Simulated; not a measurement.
A series of calculations on CH₄S₂Si

Part 1: Relaxation

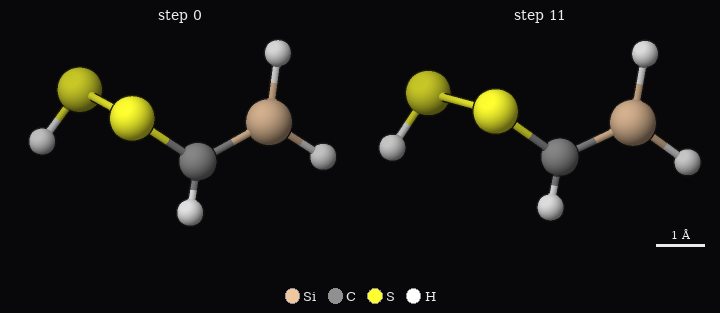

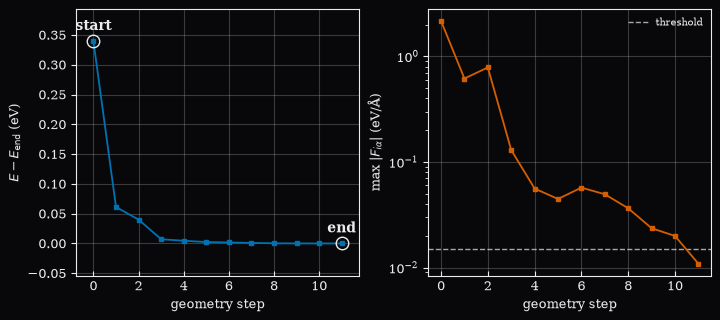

First and last geometry of a relaxation of CH4S2Si, with the history of the run. A ball-and-stick model, seen face on.

The run was meant to prepare an end point of a later path (torsion) calculation, from a guessed geometry; whether the relaxed structure still is that end point isn't judged here.

Computed with RKS BHLYP-D4/6-31G.

Input
```yaml
crystal:
  periodic: [false, false, false]
  atoms:
    - { symbol: Si, position_ang: [-0.98986, 1.25993, 0.50859] }
    - { symbol: C, position_ang: [0.49323, 0.57454, -0.16215] }
    - { symbol: S, position_ang: [1.29397, -0.79928, 0.60394] }
    - { symbol: S, position_ang: [0.36418, -2.47288, -0.21011] }
    - { symbol: H, position_ang: [-1.67219, 2.38069, -0.11929] }
    - { symbol: H, position_ang: [-1.64009, 0.74403, 1.70116] }
    - { symbol: H, position_ang: [0.99528, 0.94282, -1.04502] }
    - { symbol: H, position_ang: [1.15549, -2.62986, -1.27713] }
basis:
  gaussian: { orbitals: "6-31G" }
hamiltonian:
  xc: { name: BHLYP }
  dispersion: d4
relax:
  f_tol: 0.015
  max_steps: 40
output:
  orbitals: {}
```

Command:
```bash
dft run input.yaml --threads 1 --pin off --max-ram 2048MiB --backend cpu --events-out ev --progress --plain --runs-dir out
```

### Did the run converge, and what did it change?

It converged. H8 moves most after the best rigid fit: 0.28 Å. Largest moves by element: H 0.28 Å, S 0.26 Å, C 0.14 Å, Si 0.09 Å. Among the contacts that change: S3–S4 2.080 → 2.263 Å, Si1–C2 1.766 → 1.726 Å, C2–S3 1.765 → 1.799 Å, S4–H8 1.338 → 1.367 Å. Bond angles that change, for instance: Si1–C2–H7 124.6° → 122.0°, H5–Si1–H6 114.7° → 117.1°. Over 11 geometry steps the energy falls by 0.340 eV. Largest force component: 2.2 eV/Å at the start, 0.011 eV/Å at the end. The run took 37 s on 1 thread of Arm Neoverse V1, with other jobs on the host, peak memory 0.13 GiB.

Part 2: Relaxation

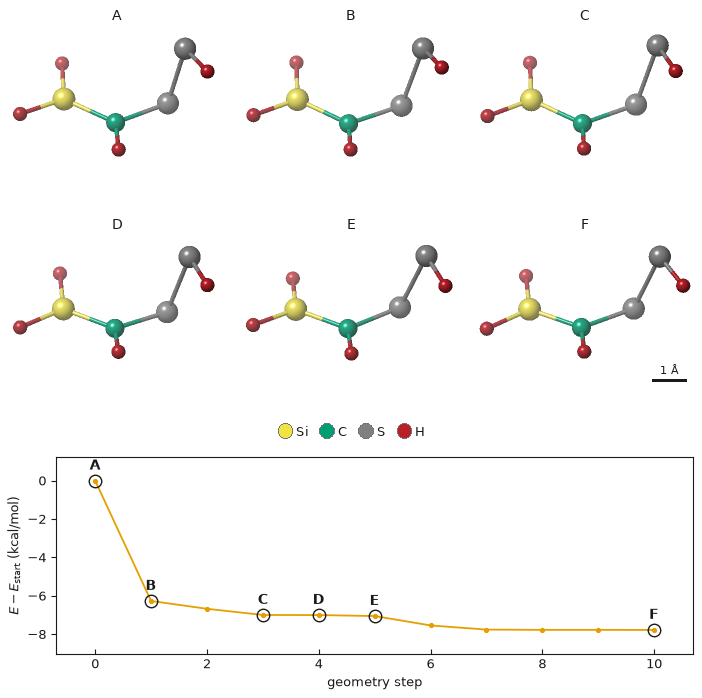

Frames of a relaxation of CH4S2Si, marked on the history of the run. A ball-and-stick model, seen at a tilt.

The run was meant to prepare an end point of a later path (torsion) calculation, from a guessed geometry; whether the relaxed structure still is that end point isn't judged here.

Theory: RKS BHLYP-D4/6-31G.

Input
```yaml
crystal:
  periodic: [false, false, false]
  atoms:
    - { symbol: Si, position_ang: [-0.98986, 1.25993, 0.50859] }
    - { symbol: C, position_ang: [0.49323, 0.57454, -0.16215] }
    - { symbol: S, position_ang: [1.22857, 1.23848, -1.62294] }
    - { symbol: S, position_ang: [2.45707, 2.77404, -0.94399] }
    - { symbol: H, position_ang: [-1.67219, 2.38069, -0.11929] }
    - { symbol: H, position_ang: [-1.64009, 0.74403, 1.70116] }
    - { symbol: H, position_ang: [1.02233, -0.27027, 0.25437] }
    - { symbol: H, position_ang: [3.56466, 2.05346, -0.73576] }
basis:
  gaussian: { orbitals: "6-31G" }
hamiltonian:
  xc: { name: BHLYP }
  dispersion: d4
relax:
  f_tol: 0.015
  max_steps: 40
output:
  orbitals: {}
```

Launched with:
```bash
dft run input.yaml --threads 1 --pin off --max-ram 2048MiB --backend cpu --events-out ev --progress --plain --runs-dir out
```

Describe the path.

Over 10 geometry steps the energy falls by 7.78 kcal/mol. Largest force component: 2.3 eV/Å at the start, 0.015 eV/Å at the end. The atom that moves furthest after the best rigid fit is H8 (0.28 Å). By element the largest moves are H 0.28 Å, S 0.27 Å, C 0.14 Å, Si 0.09 Å. Some distances before and after: S3–S4 2.080 → 2.263 Å, Si1–C2 1.766 → 1.726 Å, C2–S3 1.765 → 1.800 Å, S4–H8 1.338 → 1.367 Å. Bond angles that change, for instance: Si1–C2–H7 124.6° → 122.0°, H5–Si1–H6 114.7° → 117.1°, C2–Si1–H6 123.3° → 121.3°. The run took 35 s on 1 thread of Arm Neoverse V1, with other jobs on the host, peak memory 0.13 GiB. From step 0 to 1: H8 moves most (0.20 Å), energy −6.27 kcal/mol. From step 1 to 3: H8 moves most (0.13 Å), energy −0.73 kcal/mol. From step 3 to 4: H7 moves most (0.20 Å), energy 0.00 kcal/mol. From step 4 to 5: H5 moves most (0.20 Å), energy −0.05 kcal/mol. From step 5 to 10: H6 moves most (0.16 Å), energy −0.72 kcal/mol.

```tsv
step	E − E(0), kcal/mol	largest force component, eV/Å
0	0.00	2.3301
1	-6.27	0.6682
2	-6.68	0.7404
3	-7.00	0.5569
4	-7.00	0.3061
5	-7.05	0.1986
6	-7.54	0.1515
7	-7.76	0.0249
8	-7.77	0.0165
9	-7.77	0.0391
10	-7.78	0.0149
```

Part 3: Path

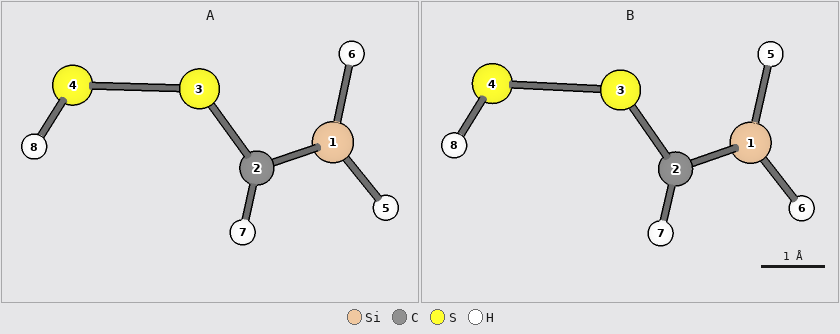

The two relaxed end points of a path for CH4S2Si. The picture is a ball-and-stick view, seen at a tilt.

Theory: RKS BHLYP-D4/6-31G.

Input file:
```yaml
crystal:
  periodic: [false, false, false]
  atoms:
    - { symbol: Si, position_ang: [-1.011443, 1.341885, 0.524841] }
    - { symbol: C, position_ang: [0.360295, 0.53758, -0.145768] }
    - { symbol: S, position_ang: [1.183383, -0.811633, 0.713645] }
    - { symbol: S, position_ang: [0.45359, -2.664342, -0.362244] }
    - { symbol: H, position_ang: [-1.594202, 2.539297, -0.123437] }
    - { symbol: H, position_ang: [-1.600994, 0.919207, 1.81114] }
    - { symbol: H, position_ang: [0.795839, 0.837103, -1.08282] }
    - { symbol: H, position_ang: [1.413542, -2.699107, -1.335367] }
basis:
  gaussian: { orbitals: "6-31G" }
hamiltonian:
  xc: { name: BHLYP }
  dispersion: d4
neb:
  order_check: false
  images: 9
  f_tol: 0.05
  max_iterations: 55
  initial_path: idpp
  final_atoms:
    - { symbol: Si, position_ang: [-1.01232274, 1.34334023, 0.52502998] }
    - { symbol: C, position_ang: [0.35743049, 0.53527354, -0.14609736] }
    - { symbol: S, position_ang: [1.18140415, -0.81321586, 0.71542545] }
    - { symbol: S, position_ang: [0.45625514, -2.66579256, -0.36380959] }
    - { symbol: H, position_ang: [-1.59996754, 0.92550223, 1.8138412] }
    - { symbol: H, position_ang: [-1.59282275, 2.54085158, -0.12485914] }
    - { symbol: H, position_ang: [0.79190273, 0.83233899, -1.08434192] }
    - { symbol: H, position_ang: [1.41813053, -2.69830813, -1.33519861] }
```

Launched with:
```bash
dft run input.yaml --threads 1 --pin off --max-ram 2048MiB --backend cpu --events-out ev --progress --plain --runs-dir out
```

Question: What barrier does the band find between them, and by what path?

Answer: The two ends have the same energy, and the highest point, image 5, lies 32.9 kcal/mol above the start. The motion is a rotation about the Si1–C2 bond by about 180°. No bond forms or breaks between the ends. Bond angles that change up to the highest image, for instance: Si1–C2–S3 121.8° → 88.3°, Si1–C2–H7 122.0° → 139.7°. The band converged in 19 iterations, with a climbing image at the top. At the top, the vibrational analysis gives one imaginary mode (281i cm⁻¹), as a transition state must have.

Energies of the converged images:

```json
{"image": "0", "path (Å)": "0.00", "E (kcal/mol)": "0.0"}
{"image": "1", "path (Å)": "0.74", "E (kcal/mol)": "1.4"}
{"image": "2", "path (Å)": "1.48", "E (kcal/mol)": "9.5"}
{"image": "3", "path (Å)": "2.23", "E (kcal/mol)": "24.0"}
{"image": "4", "path (Å)": "2.97", "E (kcal/mol)": "31.9"}
{"image": "5", "path (Å)": "3.71", "E (kcal/mol)": "32.9"}
{"image": "6", "path (Å)": "4.32", "E (kcal/mol)": "25.4"}
{"image": "7", "path (Å)": "4.93", "E (kcal/mol)": "11.9"}
{"image": "8", "path (Å)": "5.54", "E (kcal/mol)": "3.1"}
{"image": "9", "path (Å)": "6.15", "E (kcal/mol)": "0.3"}
{"image": "10", "path (Å)": "6.76", "E (kcal/mol)": "0.0"}
```

The geometry at the top of the path:

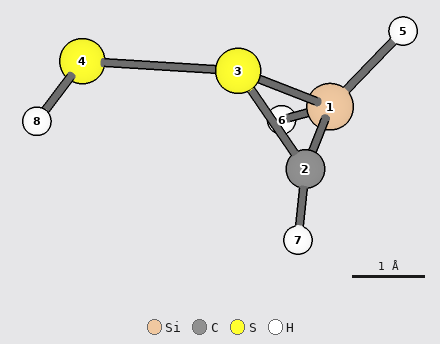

Cost: 8.2 min on 1 thread of Arm Neoverse V1 (shared host), peak memory 0.14 GiB.
